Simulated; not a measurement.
# ScH3: one candidate structure, part 2 of 2

Aim: relax ScH3 from this start, Li3N type (P6/mmm, No. 191), and see where it ends.

DFT PBE, scalar-relativistic, plane waves, PAW. The steps go on from the part before.

**4. Relaxing cell and atoms**

Input file input.yaml:

```yaml
crystal:
  lattice:
    - [3.5080109236, 0.0, 0.0]
    - [-1.7540054618, 3.0380265766, 0.0]
    - [0.0, 0.0, 3.9017636975]
  atoms:
    - { symbol: Sc, position: [0.0, 0.0, 0.0] }
    - { symbol: H, position: [0.0, 0.0, 0.5] }
    - { symbol: H, position: [0.3333333333, 0.6666666667, 0.0] }
    - { symbol: H, position: [0.6666666667, 0.3333333333, 0.0] }
basis:
  ecutwfc: 420
kpoints:
  mp_grid: { grid: [18, 18, 12] }
hamiltonian:
  xc: pbe
scf:
  occupations: { method: gaussian, width: 0.1 }
output:
  forces: true
  stress: true
  eigenvalues: true
  write_density: true
  write_potential: true
  elf: true
  volumetric_format: npy
relax:
  adjacent_minimum: "off"
  f_tol: 0.01
  max_steps: 80
  cell: { stress_tol: 0.05 }
```

Command:

```
dft run input.yaml --threads 1 --pin off --max-ram 2560MiB --backend cpu --events-out ev --progress --plain --runs-dir out
```

Output:

```text
Warning: RAYON_NUM_THREADS=1 ignored (pool sized by the plan → 1); use --threads N
Engine: dft, x86_64-unknown-linux-gnu
Pseudopotentials: kind: paw
Pseudopotential: Sc, paw, valence charge 11, recommended cutoff 420 eV (normal), Sc.paw
Pseudopotential: H, paw, valence charge 1, recommended cutoff 420 eV (normal), H.paw
Functional definition: PBE
  parameter kappa = 0.804
  parameter beta = 0.06672455060314922
  exchange = pbe_x(kappa = kappa, mu = beta*pi^2/3)
  correlation = pbe_c(beta = beta)
Crystal: 4 atoms, lattice volume = 41.583 Å³
Basis set: ecut = 420 eV, 811 PW (Γ), exchange–correlation on 48×48×54 points (8 copies of the dense FFT grid, shifted against one another)
Bands: 11, of which v1, the nominal top of the filled ones, is band 7 counted from 1 (6 counted from 0)
Symmetry: 24 space group operations
Space group: P6/mmm (ITA 191), of the structure as read, at distance tolerance 3.5e-5 Å
k-points: 259 of 3888
Non-local potential: Sc, projectors of the file, l = 0: 3, l = 1: 2, l = 2: 3, l = 3: 1
Non-local potential: H, projectors of the file, l = 0: 2, l = 1: 1
PAW form: soft (Blöchl's): semilocal exchange-correlation on the pseudo side does not see the compensation charge
PAW one-centre angular grid: Sc, 590 points (default); XC on 64 Gauss nodes
PAW one-centre angular grid: H, 110 points (default); XC on 64 Gauss nodes
Initial density: superposition of atomic densities (neutral atoms: chi_scale 0, normalization atom), corrected by the library's trained network
Initial wavefunctions: pseudopotential atomic-orbital guess
Functional: x = pbe(κ = 0.804, μ = 0.2195149727645171), c = pbe(β = 0.06672455060314922)
SCF iter   1: F=—  HF=-2184.743631 eV  |F-HF|=—  |Δ(HF+E_count)|=         —  Δρ=7.76e-3  dr2=3.85e-2  ethr=1.77e-3  ⟨swp⟩=4.1  Hψ=15177  notcnv=0
preconditioner: auto → none  [metal: Δε(μ)=0.010 eV  Ē_g=6.080 eV  σ=0.100 eV  W_gap=0.05  n_scr=8 (ndim 8)  ℏωp=14.1 eV  f_vac=0.000  D(μ)=0.32/eV (n_scr^D=0)  sad-step TF]
SCF iter   2: F=—  HF=-2184.733522 eV  |F-HF|=—  |Δ(HF+E_count)|=   1.01e-2  Δρ=3.22e-3  dr2=8.76e-3  ethr=2.75e-4  ⟨swp⟩=2.0  Hψ=5935  notcnv=0  defer=7
SCF iter   3: F=—  HF=-2184.730673 eV  |F-HF|=—  |Δ(HF+E_count)|=   2.85e-3  Δρ=8.80e-4  dr2=2.88e-4  ethr=6.26e-5  ⟨swp⟩=2.0  Hψ=3533  notcnv=0  defer=7
SCF iter   4: F=—  HF=-2184.730720 eV  |F-HF|=—  |Δ(HF+E_count)|=   4.63e-5  Δρ=2.29e-4  dr2=2.20e-5  ethr=2.06e-6  ⟨swp⟩=2.0  Hψ=3554  notcnv=0  defer=7
SCF iter   5: F=—  HF=-2184.730716 eV  |F-HF|=—  |Δ(HF+E_count)|=   3.88e-6  Δρ=4.57e-5  dr2=6.24e-7  ethr=1.57e-7  ⟨swp⟩=2.0  Hψ=3617  notcnv=0  defer=7
SCF iter   6: F=-2184.730716 eV  HF=-2184.730716 eV  |F-HF|=3.81e-8  |Δ(HF+E_count)|=   5.60e-7  Δρ=1.05e-5  dr2=4.85e-8  ethr=7.14e-10  ⟨swp⟩=9.1  Hψ=18896  notcnv=0
SCF 1 converged in 6 iterations: F = -2184.730716 eV  dr2 = 4.85e-8
relax step   1: F+E_penalty+E_count = -2184.73071632 eV  Δ(F+E_penalty+E_count) = +0.000e0 eV  max|allowed force component| = 8.312e-19 eV/Å  Δτ_max = 0.0000 Å  P = +0.219 GPa  Ω = 41.583 Å³  (6 SCF iters, dr2 threshold 1.00e-7 eV, accepted)
Crystal: 4 atoms, lattice volume = 41.805 Å³
Basis set: ecut = 420 eV, 823 PW (Γ), exchange–correlation on 48×48×54 points (8 copies of the dense FFT grid, shifted against one another)
Initial density: handed on by an earlier stage of this run
Initial wavefunctions: those handed on with the density
iter 1 solved again at ethr=8.78e-7 eV; its pass at ethr=3.10e-3 eV (dr2=1.23e-4 eV) is discarded
SCF iter   1: F=—  HF=-2184.730589 eV  |F-HF|=—  |Δ(HF+E_count)|=         —  Δρ=5.21e-4  dr2=1.15e-4  ethr=8.78e-7  ⟨swp⟩=2.2  Hψ=19666  notcnv=0
preconditioner: auto → none  [metal: Δε(μ)=0.032 eV  Ē_g=6.209 eV  σ=0.100 eV  W_gap=0.18  n_scr=8 (ndim 8)  ℏωp=14.1 eV  f_vac=0.002  D(μ)=0.32/eV (n_scr^D=0)]
SCF iter   2: F=—  HF=-2184.730567 eV  |F-HF|=—  |Δ(HF+E_count)|=   2.15e-5  Δρ=1.72e-4  dr2=1.58e-5  ethr=8.21e-7  ⟨swp⟩=2.0  Hψ=3317  notcnv=0
SCF iter   3: F=—  HF=-2184.730566 eV  |F-HF|=—  |Δ(HF+E_count)|=   1.50e-6  Δρ=7.55e-5  dr2=2.47e-6  ethr=1.13e-7  ⟨swp⟩=3.0  Hψ=4677  notcnv=0
SCF iter   4: F=-2184.730565 eV  HF=-2184.730565 eV  |F-HF|=3.99e-8  |Δ(HF+E_count)|=   5.63e-7  Δρ=1.21e-5  dr2=3.14e-8  ethr=1.56e-9  ⟨swp⟩=5.9  Hψ=15867  notcnv=0
SCF 2 converged in 4 iterations: F = -2184.730565 eV  dr2 = 3.14e-8
relax step   2: F+E_penalty+E_count = -2184.73056520 eV  Δ(F+E_penalty+E_count) = +1.511e-4 eV  max|allowed force component| = 1.717e-18 eV/Å  Δτ_max = 0.0000 Å  P = -0.127 GPa  Ω = 41.805 Å³  energy of the carried Pulay correction = -2.235e-4 eV  (4 SCF iters, dr2 threshold 2.19e-7 eV, accepted)
Crystal: 4 atoms, lattice volume = 41.724 Å³
iter 1 solved again at ethr=1.12e-7 eV; its pass at ethr=3.10e-3 eV (dr2=1.56e-5 eV) is discarded
SCF iter   1: F=—  HF=-2184.730682 eV  |F-HF|=—  |Δ(HF+E_count)|=         —  Δρ=1.88e-4  dr2=1.45e-5  ethr=1.12e-7  ⟨swp⟩=2.2  Hψ=18701  notcnv=0
preconditioner: auto → none  [metal: Δε(μ)=0.032 eV  Ē_g=6.224 eV  σ=0.100 eV  W_gap=0.18  n_scr=8 (ndim 8)  ℏωp=14.1 eV  f_vac=0.000  D(μ)=0.31/eV (n_scr^D=0)]
SCF iter   2: F=—  HF=-2184.730679 eV  |F-HF|=—  |Δ(HF+E_count)|=   3.02e-6  Δρ=6.15e-5  dr2=1.88e-6  ethr=1.04e-7  ⟨swp⟩=2.0  Hψ=3464  notcnv=0
SCF iter   3: F=—  HF=-2184.730679 eV  |F-HF|=—  |Δ(HF+E_count)|=   3.30e-7  Δρ=2.42e-5  dr2=2.50e-7  ethr=1.35e-8  ⟨swp⟩=3.0  Hψ=4700  notcnv=0
SCF iter   4: F=-2184.730679 eV  HF=-2184.730679 eV  |F-HF|=2.37e-9  |Δ(HF+E_count)|=   6.54e-8  Δρ=3.58e-6  dr2=3.14e-9  ethr=3.12e-10  ⟨swp⟩=8.6  Hψ=18027  notcnv=0
SCF 3 converged in 4 iterations: F = -2184.730679 eV  dr2 = 3.14e-9
relax step   3: F+E_penalty+E_count = -2184.73067858 eV  Δ(F+E_penalty+E_count) = -1.134e-4 eV  max|allowed force component| = 6.867e-19 eV/Å  Δτ_max = 0.0000 Å  P = -0.000 GPa  Ω = 41.724 Å³  energy of the carried Pulay correction = -1.424e-4 eV  (4 SCF iters, dr2 threshold 4.36e-8 eV, accepted)
Initial wavefunctions: pseudopotential atomic-orbital guess (no wavefunctions were taken with the density)
iter 1 solved again at ethr=5.06e-10 eV; its pass at ethr=3.10e-3 eV (dr2=7.08e-8 eV) is discarded
SCF iter   1: F=—  HF=-2184.730815 eV  |F-HF|=—  |Δ(HF+E_count)|=         —  Δρ=1.07e-5  dr2=8.26e-9  ethr=5.06e-10  ⟨swp⟩=3.3  Hψ=25143  notcnv=0
preconditioner: auto → none  [metal: Δε(μ)=0.032 eV  Ē_g=6.222 eV  σ=0.100 eV  W_gap=0.18  n_scr=8 (ndim 8)  ℏωp=14.1 eV  f_vac=0.000  D(μ)=0.31/eV (n_scr^D=0)]
SCF iter   2: F=—  HF=-2184.730816 eV  |F-HF|=—  |Δ(HF+E_count)|=   7.17e-7  Δρ=6.39e-6  dr2=3.46e-9  ethr=5.90e-11  ⟨swp⟩=2.6  Hψ=4853  notcnv=0
SCF iter   3: F=—  HF=-2184.730816 eV  |F-HF|=—  |Δ(HF+E_count)|=   2.89e-8  Δρ=2.83e-6  dr2=5.57e-10  ethr=2.47e-11  ⟨swp⟩=2.1  Hψ=3718  notcnv=0
SCF iter   4: F=—  HF=-2184.730816 eV  |F-HF|=—  |Δ(HF+E_count)|=   7.92e-9  Δρ=5.04e-7  dr2=7.65e-11  ethr=3.98e-12  ⟨swp⟩=2.9  Hψ=4472  notcnv=0
SCF iter   5: F=-2184.730816 eV  HF=-2184.730816 eV  |F-HF|=1.82e-12  |Δ(HF+E_count)|=  3.82e-11  Δρ=1.44e-7  dr2=5.81e-12  ethr=1.00e-12  ⟨swp⟩=5.6  Hψ=10336  notcnv=0
SCF 4 converged in 5 iterations: F = -2184.730816 eV  dr2 = 5.81e-12
relax step   4: F+E_penalty+E_count = -2184.73081574 eV  Δ(F+E_penalty+E_count) = -1.372e-4 eV  max|allowed force component| = 5.782e-19 eV/Å  Δτ_max = 0.0000 Å  P = +0.001 GPa  Ω = 41.724 Å³  stress off target by 3.44e-3 GPa  SCF on the basis re-selected at this cell (its energy is not comparable with the rows above)  (5 SCF iters)
basis re-selected at this cell: Δ(F+E_penalty+E_count) = -1.372e-4 eV, ΔP = +0.002 GPa vs the last step (what re-selecting the basis moved, of the pressure what is left beyond the Pulay correction that the steps carried, after the strain that the cell walked since its last selection, with what the two solves' SCF thresholds leave and, on support functions, any second-order correction that the steps lacked; it is no measure of the basis error at this ecutwfc). This SCF's stress stands 3.44e-3 GPa from its target on what of the cell is left free (relax.cell.stress_tol is 5.00e-2 GPa) and its largest allowed force component is 5.78e-19 eV/Å (relax.f_tol is 1.00e-2 eV/Å): within both
SCF converged after 5 iterations
Free energy (F): -2184.730816 eV
Harris-Foulkes:  -2184.730816 eV  (|F-HF|=1.82e-12)
Internal energy: -2184.729243 eV  (E = F + TS)
E sigma→0 (E₀):  -2184.730030 eV
Entropy (-TS):   -0.001572 eV (-0.393 meV/atom)
Fermi energy:    4.962015 eV
--- Per-component energies (eV) ---
  E_band       = -224.467289
  E_kinetic    = 302.793566
  E_local      = -1089.653848  (includes V_loc(G=0)·N_el)
  E_nonlocal   = 84.125315
  E_hartree    = 380.004638
  E_xc         = -132.402816
  E_vxc        = -165.402332  (∫ρ·V_xc dr)
  E_paw        = -955.967331  (= ΣΔE_a)
  E_vpaw       = -116.335619  (= ΣTr[D̂ρ^β])
  E_aug_tail   = -0.003592  (compensation charges beyond the density's cutoff)
  E_ewald      = -773.625175
  E_smearing   = -0.001572  (= −TS)
  E_closure    = 0.000000  (closes the sum)
  Σ components = -2184.730816   (vs F -2184.730816, Δ=0.00e0)
--- Forces (eV/Å), atoms counted from 1 ---
  atom   1  Sc     0.00000000     0.00000000     0.00000000
  atom   2  H     -0.00000000     0.00000000     0.00000000
  atom   3  H      0.00000000     0.00000000    -0.00000000
  atom   4  H     -0.00000000    -0.00000000     0.00000000
  max |Σ_I F_I| component: 7.23e-20 eV/Å
--- Stress (GPa, compression-positive) ---
        0.000327       0.000000       0.000000
        0.000000       0.000327       0.000000
        0.000000       0.000000       0.003442
  P = ⅓ Tr σ = 0.0014 GPa (0.014 kbar)
--- Band table (eV; the first three rows and the last of 259) ---
  k-point 0: bands = ["-44.9038", "-23.5819", "-23.3768", "-23.3768", "-2.8935", "0.8386", "6.0097", "6.0097", "6.3417", "7.6948", "7.6948"]
  k-point 1: bands = ["-44.9036", "-23.5857", "-23.3767", "-23.3767", "-2.8536", "0.8665", "6.0151", "6.0151", "6.3499", "7.6678", "7.6678"]
  k-point 2: bands = ["-44.9031", "-23.5962", "-23.3763", "-23.3763", "-2.7421", "0.9428", "6.0301", "6.0301", "6.3716", "7.5959", "7.5959"]
  k-point 258: bands = ["-44.8801", "-23.6159", "-23.5045", "-23.5045", "1.0867", "1.0867", "3.0284", "5.5383", "5.5383", "7.2115", "9.3641"]
--- Relaxed structure (3 steps of the walk, 3 accepted, 1 SCFs on fresh bases) ---
  F+E_penalty+E_count = -2184.73081574 eV   max|allowed force component| = 5.782e-19 eV/Å   (the final SCF, on the basis selected at the relaxed cell)
  cell:  # Å, volume = 41.7239 Å³
    - [3.5109943790286673, 3.120208259804541e-33, -1.6492380519950557e-19]
    - [-1.7554971895143336, 3.040610324783196, 8.246190259975255e-20]
    - [-1.83435493786793e-19, -2.892027130157194e-34, 3.908358807707382]
  atoms:
    - { symbol: Sc, position: [1.0532611181363161e-35, -3.239868310143477e-36, 1.448908652612274e-70] }
    - { symbol: H, position: [2.407412430484045e-35, -2.3298161287592256e-35, 0.4999999999999999] }
    - { symbol: H, position: [0.3333333333333333, 0.6666666666666667, 1.0213357234381241e-34] }
    - { symbol: H, position: [0.6666666666666666, 0.3333333333333333, -9.328723168125674e-35] }
```

Wall time 14 s (1 thread of Intel Xeon 6975P-C (Granite Rapids), shared host); peak memory 0.48 GiB.

Relaxation path:

| step | E - E(step 1) (eV/cell) | largest force component (eV/Å) | pressure (GPa) | volume (Å³) |
| --- | --- | --- | --- | --- |
| 1 | 0.0000 | 0.0000 | 0.22 | 41.58 |
| 2 | 0.0002 | 0.0000 | -0.13 | 41.80 |
| 3 | 0.0000 | 0.0000 | 0.00 | 41.72 |
| 4 | -0.0001 | 0.0000 | 0.00 | 41.72 |

Step 1 is the start. Step 4 repeats the geometry before it on a plane-wave basis chosen anew for that cell, so its energy need not be comparable with the rows above.

|  | before | after | change |
| --- | --- | --- | --- |
| a (Å) | 3.508 | 3.511 | +0.1 % |
| b (Å) | 3.508 | 3.511 | +0.1 % |
| c (Å) | 3.902 | 3.908 | +0.2 % |
| volume (Å³/atom) | 10.40 | 10.43 | +0.3 % |
| shortest distance (Å) | 1.951 | 1.954 | +0.2 % |
| space group (0.01 Å) | P6/mmm | P6/mmm | same |

The run keeps the 24 symmetry operations of the start, so it could not have lowered the symmetry.

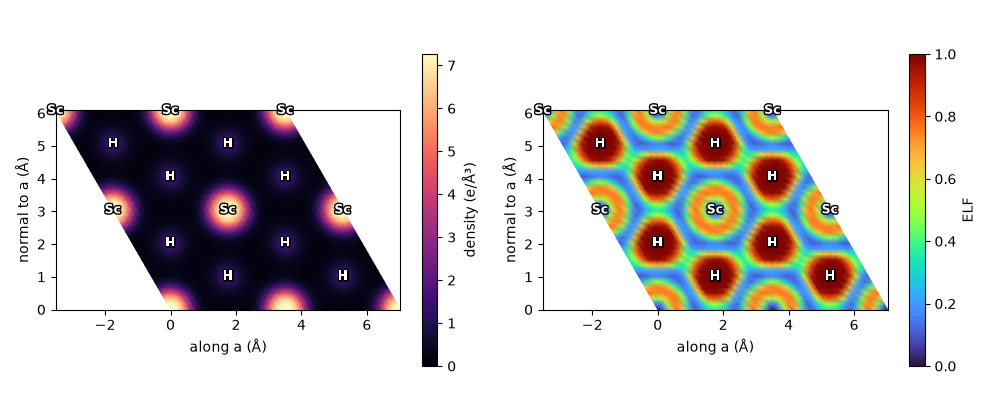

Density (left) and ELF (right) in a lattice plane of the grid's cell (edges 3.51 and 3.51 Å, at 0.000 of the third edge), which holds Sc and H. Only atoms in the plane are labelled. Both are smooth fields of the valence electrons: close to the nuclei they are not physical.

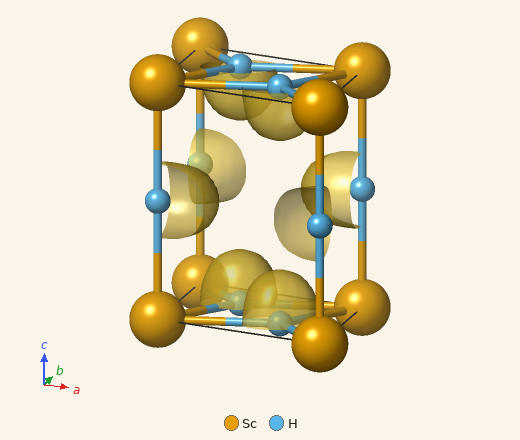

Surface of ELF = 0.85, drawn in one cell.

The highest ELF values outside the cores: 1.00 at H.

**5. Variant: eigensolver.kind davidson**

input.yaml, as its differences from that of step 4:

```diff
@@ -18,10 +18,7 @@
   occupations: { method: gaussian, width: 0.1 }
+  eigensolver: { kind: davidson }
 output:
   forces: true
+  eigenvalues: true
   stress: true
-  eigenvalues: true
-  write_density: true
-  write_potential: true
-  elf: true
-  volumetric_format: npy
 relax:
```

Command:

```
dft run input.yaml --threads 1 --pin off --max-ram 2560MiB --backend cpu --events-out ev --progress --plain --runs-dir out
```

Output, cut to the lines that bear on the results:

```text
Warning: RAYON_NUM_THREADS=1 ignored (pool sized by the plan → 1); use --threads N
[...]
[... 4 set-up lines as earlier in the session ...]
[...]
Crystal: 4 atoms, lattice volume = 41.583 Å³
Basis set: ecut = 420 eV, 811 PW (Γ), exchange–correlation on 48×48×54 points (8 copies of the dense FFT grid, shifted against one another)
Bands: 11, of which v1, the nominal top of the filled ones, is band 7 counted from 1 (6 counted from 0)
[... 2 set-up lines as earlier in the session ...]
k-points: 259 of 3888
[...]
SCF iter   1: F=—  HF=-2184.743196 eV  |F-HF|=—  |Δ(HF+E_count)|=         —  Δρ=7.75e-3  dr2=3.84e-2  ethr=1.77e-3  ⟨swp⟩=5.2  Hψ=11338  notcnv=0
[...]
  P = ⅓ Tr σ = 0.0012 GPa (0.012 kbar)
--- Band table (eV; the first three rows and the last of 259) ---
  k-point 0: bands = ["-44.9038", "-23.5819", "-23.3768", "-23.3768", "-2.8935", "0.8385", "6.0097", "6.0097", "6.3417", "7.6948", "7.6948"]
[...]
--- Relaxed structure (3 steps of the walk, 3 accepted, 1 SCFs on fresh bases) ---
  F+E_penalty+E_count = -2184.73081567 eV   max|allowed force component| = 2.891e-19 eV/Å   (the final SCF, on the basis selected at the relaxed cell)
  cell:  # Å, volume = 41.7240 Å³
    - [3.5109977640707055, 3.2177147679234326e-33, -1.6497339703119805e-19]
    - [-1.7554988820353528, 3.0406132563155936, 8.248669851559858e-20]
    - [-1.8349065199832776e-19, -5.784054260314388e-34, 3.908358023641087]
  atoms:
    - { symbol: Sc, position: [4.555921393076194e-35, 2.476332466351694e-36, 0.0] }
    - { symbol: H, position: [6.018531076210112e-35, 1.3702372980479416e-35, 0.5] }
    - { symbol: H, position: [0.3333333333333333, 0.6666666666666667, 7.749829914135707e-35] }
    - { symbol: H, position: [0.6666666666666666, 0.3333333333333333, -7.222237291452134e-35] }
```

Run time: 15 s. Hardware: 1 thread of Intel Xeon 6975P-C (Granite Rapids), shared host; peak memory 0.41 GiB.

```tsv
run	ending	energy change	pressure (GPa)	gap (eV)	force (eV/Å)	cycles	time
step 4	converged	0	0.0	0.00	0.00	-	14 s
variant	converged	0.0 meV/atom	0.0	0.00	0.00	-	15 s
```

With the changed solver the energy agrees within 0.5 meV/atom.

**6. Results**

This closing draws on all 2 parts. Changes of volume or cell count from the first structure of part 1.

Formation energies count from the elements, computed with the same settings in runs not shown here.

| quantity | value |
| --- | --- |
| cell | a = 3.511 Å, b = 3.511 Å, c = 3.908 Å, α = 90.00°, β = 90.00°, γ = 120.00° |
| space group | P6/mmm (No. 191) |
| volume | 10.43 Å³/atom |
| gap on the mesh | none (metal) |
| formation energy from the elements | -0.326 eV/atom |

In words: The space group stayed P6/mmm, and from the first guess the volume went from 6.90 to 10.43 Å³/atom. With -0.33 eV/atom it lies under the elements, which doesn't yet make it stable against other compounds of them.
